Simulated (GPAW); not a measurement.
# Ga chain with one Al atom in line: one junction, four ways to compute it

The conductance of a Ga chain with one Al atom in line at zero bias, for electrons of each energy, on one geometry (GPAW), by PBE and DZP basis; PBE and SZP basis; PBE and SZ basis; RPBE and DZP basis. SZ, SZP and DZP are atomic-orbital bases of growing size. The atoms stand where they were built, without relaxation. Both spins are treated alike.

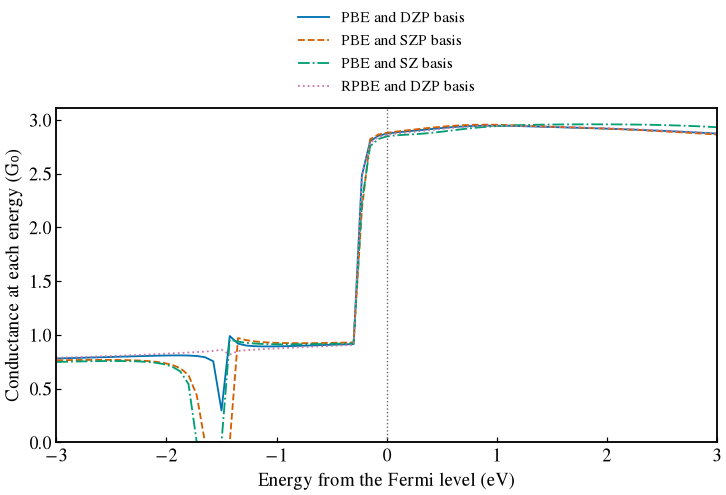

| run | conductance at the Fermi level (G₀ = 2e²/h) |
| --- | --- |
| PBE and DZP basis | 2.87 |
| PBE and SZP basis | 2.88 |
| PBE and SZ basis | 2.84 |
| RPBE and DZP basis | 2.86 |

At the Fermi level the conductances lie within 2 % of each other. The largest difference from the first one anywhere in the window is 0.99 G₀. Peaks and dips narrower than the step between energies can be missed or misdrawn.

Wall times in the study that this comes from, which may hold more runs than are used here (GPAW, transmission, AlGa10, 11 atoms, k-mesh 1×1×3, transverse mesh 1×1), all on 1 thread of Arm Neoverse N1, shared host:

| level | basis | wall time |
| --- | --- | --- |
| PBE, LCAO | dzp | 61 s |
| PBE, LCAO | szp(dzp) | 49 s |
| PBE, LCAO | sz(dzp) | 33 s |
| RPBE, LCAO | dzp | 60 s |
